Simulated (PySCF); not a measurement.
**NMR shielding calculation, with input and output: C$_{5}$H$_{5}$NSSi**

- system: C$_{5}$H$_{5}$NSSi
- method: GIAO PW91/pcSseg-1 NMR shielding, non-relativistic, gas phase (PySCF 2.14.0)

The geometry comes from this level: GFN2-xTB. Figures and captions count atoms from 1; the log counts them from 0 in places.

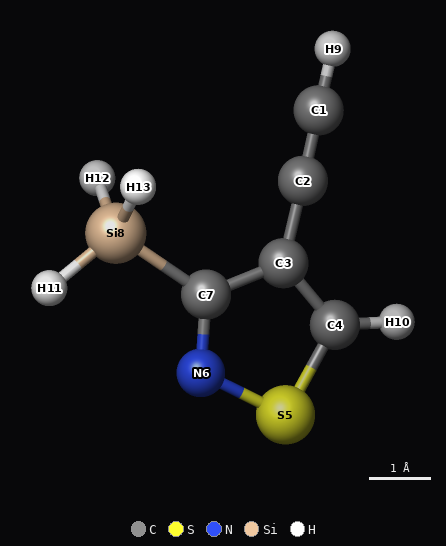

The structure as given in the input (ball-and-stick view, seen at a tilt; atoms are numbered from 1 in the order of the input).

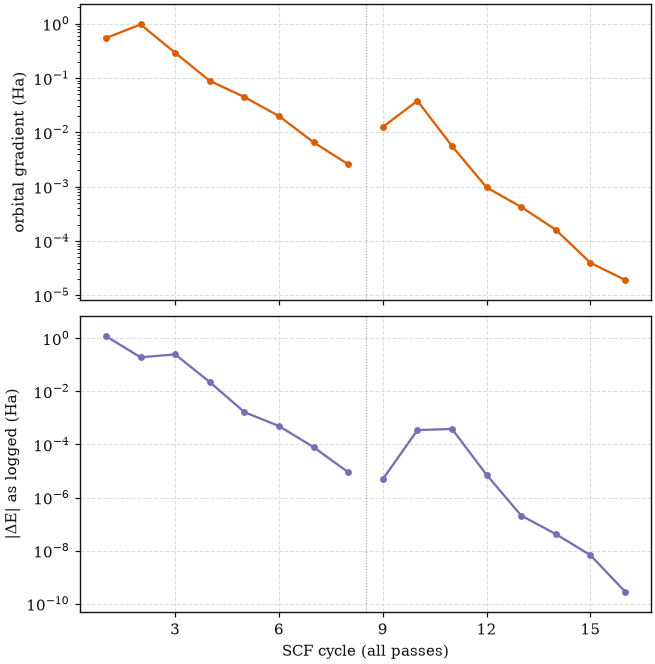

Convergence of the self-consistent field: orbital gradient and size of the energy change against the SCF cycle. The dotted line marks the change from a coarse to the final integration grid. The first 8 cycles use a coarse grid, the final grid takes over at cycle 9, and the field converges after 16 cycles in all.

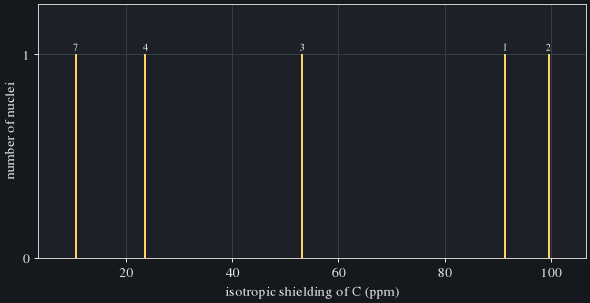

Isotropic shieldings of the carbon nuclei in this fixed geometry, labelled by atom number; shielding grows to the right, so chemical shift grows to the left. The least shielded is C7 (10.6 ppm), the most shielded C2 (99.5 ppm).

The input that produced these results follows, with the program's output.

## Input
```
{"job": {"xc": "PW91", "basis": "pcSseg-1", "kind": "nmr", "pop": false}, "charge": 0, "multiplicity": 1}
C     -0.827794     2.460084    -0.661292
C     -0.852636     1.286894    -0.406491
C     -0.863474    -0.086630    -0.105049
C     -1.973485    -0.892384    -0.087280
S     -1.516241    -2.486971     0.330388
N      0.068150    -2.107175     0.474359
C      0.300027    -0.845309     0.229526
Si     2.057423    -0.176143     0.334125
H     -0.810931     3.484577    -0.884395
H     -2.993556    -0.635184    -0.289899
H      2.945171    -1.273649     0.698926
H      2.066632     0.888262     1.341357
H      2.396326     0.384114    -0.976920
```

The first line tells a small driver script what to run in PySCF; the rest is the geometry in Å.

Command:
```bash
OMP_NUM_THREADS=1 python <driver script> task.json out
```

## The program's output
```
coarse grid: 12840 points
cycle   1  E = -935.5709719153  dE =  1.204e+00  |g| = 5.447e-01  |ddm| = 4.031e+00
cycle   2  E = -935.3786745307  dE =  1.923e-01  |g| = 9.728e-01  |ddm| = 2.033e+00
cycle   3  E = -935.6265030419  dE = -2.478e-01  |g| = 2.924e-01  |ddm| = 1.631e+00
cycle   4  E = -935.6489228533  dE = -2.242e-02  |g| = 8.894e-02  |ddm| = 4.110e-01
cycle   5  E = -935.6505732235  dE = -1.650e-03  |g| = 4.486e-02  |ddm| = 1.632e-01
cycle   6  E = -935.6510687219  dE = -4.955e-04  |g| = 1.999e-02  |ddm| = 6.422e-02
cycle   7  E = -935.6511478663  dE = -7.914e-05  |g| = 6.580e-03  |ddm| = 2.214e-02
cycle   8  E = -935.6511568980  dE = -9.032e-06  |g| = 2.583e-03  |ddm| = 9.901e-03
final grid: 117568 points
cycle   9  E = -935.7187107440  dE = -4.916e-06  |g| = 1.261e-02  |ddm| = 7.779e-02
cycle  10  E = -935.7183621585  dE =  3.486e-04  |g| = 3.816e-02  |ddm| = 4.904e-02
cycle  11  E = -935.7187452398  dE = -3.831e-04  |g| = 5.604e-03  |ddm| = 3.817e-02
cycle  12  E = -935.7187524208  dE = -7.181e-06  |g| = 9.697e-04  |ddm| = 5.730e-03
cycle  13  E = -935.7187526297  dE = -2.089e-07  |g| = 4.234e-04  |ddm| = 1.609e-03
cycle  14  E = -935.7187526719  dE = -4.218e-08  |g| = 1.611e-04  |ddm| = 6.526e-04
cycle  15  E = -935.7187526786  dE = -6.734e-09  |g| = 3.972e-05  |ddm| = 1.972e-04
cycle  16  E = -935.7187526789  dE = -2.860e-10  |g| = 1.929e-05  |ddm| = 5.030e-05
converged SCF energy = -935.7187526789

GIAO shielding tensors (ppm)
atom      isotropic    diamagn.    paramagn.     s11        s22        s33       span
  0 C       91.358     259.382    -168.024     26.467     48.540    199.066    172.599
  1 C       99.539     245.297    -145.758      4.375      5.154    289.086    284.711
  2 C       53.235     259.060    -205.825    -11.295     45.623    125.376    136.671
  3 C       23.689     250.662    -226.973    -72.773     13.312    130.527    203.300
  4 S       57.049    1056.441    -999.392   -116.112    141.204    146.055    262.168
  5 N      -94.656     326.980    -421.636   -354.735   -135.480    206.247    560.982
  6 C       10.620     253.400    -242.780    -44.076    -35.270    111.207    155.283
  7 Si     412.735     880.986    -468.251    378.565    418.320    441.320     62.755
  8 H       28.651      35.453      -6.802     24.459     25.550     35.943     11.485
  9 H       23.189      31.636      -8.447     21.695     22.198     25.674      3.980
 10 H       27.124      28.231      -1.107     23.192     26.136     32.043      8.851
 11 H       26.905      28.706      -1.801     23.284     26.222     31.210      7.926
 12 H       26.903      28.709      -1.806     23.270     26.240     31.198      7.928
```

## Key numbers

```json
{"quantity": "outcome", "value": "converged"}
{"quantity": "total energy", "value": "−935.718753 hartree"}
{"quantity": "HOMO", "value": "−6.26 eV"}
{"quantity": "LUMO", "value": "−2.29 eV"}
{"quantity": "dipole moment", "value": "1.73 D"}
{"quantity": "isotropic shielding, C", "value": "10.6 to 99.5 ppm"}
{"quantity": "isotropic shielding, S", "value": "57.0 ppm"}
{"quantity": "isotropic shielding, N", "value": "−94.7 ppm"}
{"quantity": "isotropic shielding, Si", "value": "412.7 ppm"}
{"quantity": "isotropic shielding, H", "value": "23.2 to 28.7 ppm"}
{"quantity": "hardware", "value": "1 CPU thread, shared host"}
{"quantity": "wall time", "value": "31 s"}
{"quantity": "peak memory", "value": "0.72 GiB"}
```

Hardware used: one thread of Arm Neoverse V1. The machine was shared with other jobs.
